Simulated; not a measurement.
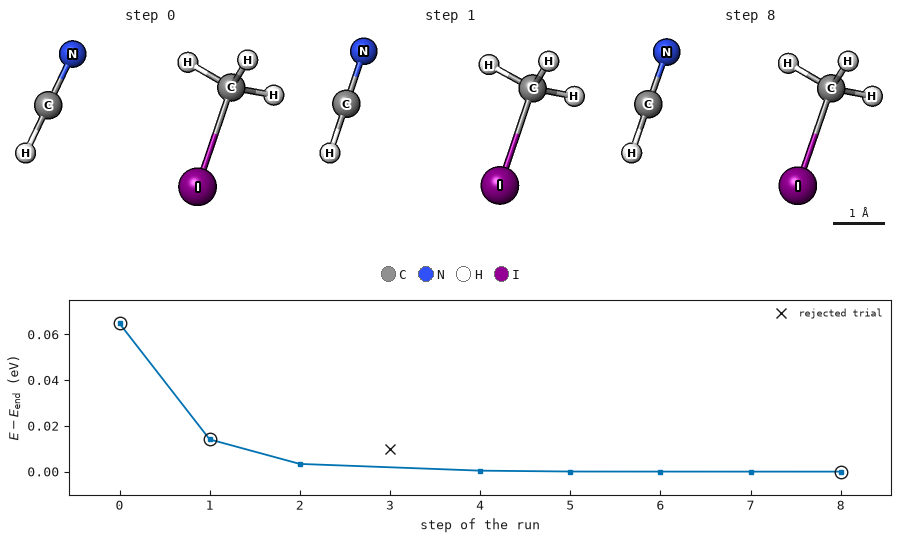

Frames of a relaxation of C2H4IN, marked on the history of the run. The picture is a ball-and-stick view, seen at a tilt.

Method: RKS PBE0-D4/def2-TZVP. Settings: force threshold 0.005 eV/Å; at most 200 steps.

Q: Describe the path.

A: The N atom moves most after the best rigid fit: 0.13 Å. By element the largest moves are N 0.13 Å, H 0.12 Å, I 0.03 Å, C 0.03 Å. Some distances before and after: C–I 2.166 → 2.130 Å, C–N 1.168 → 1.146 Å, C–H 1.087 → 1.069 Å, C–H 1.103 → 1.085 Å. After 7 accepted moves (8 points after the start) the energy has fallen by 0.065 eV. Largest force component: 2.3 eV/Å at the start, 0.0037 eV/Å at the end. The line search rejected the trial step at point 3 of the run, counted from 0. From step 0 to 1: the N atom moves most (0.20 Å), energy −0.051 eV. From step 1 to 8: the N atom moves most (0.07 Å), energy −0.014 eV.

| step | E − E(0), eV | largest force component, eV/Å | note |
| --- | --- | --- | --- |
| 0 | 0.0000 | 2.3108 |  |
| 1 | -0.0507 | 0.9105 |  |
| 2 | -0.0614 | 0.6077 |  |
| 3 | -0.0548 | 0.6364 | rejected |
| 4 | -0.0644 | 0.1808 |  |
| 5 | -0.0648 | 0.0062 |  |
| 6 | -0.0648 | 0.0016 |  |
| 7 | -0.0648 | 0.0058 |  |
| 8 | -0.0648 | 0.0037 |  |

Limits of the set-up: the start holds two separate molecules, 2.4 Å apart at their closest, whose relative position is a soft coordinate.

Timing: the PBE0-D4/def2-TZVP relaxation behind this (8 atoms in its input) took 17 s of wall time on 4 threads of Arm Neoverse V2. Launch command: `dft run in.yaml --threads 4 --pin off --events-out ev --progress --plain --max-ram 9574MiB`. The host was shared, and the program was a development build.
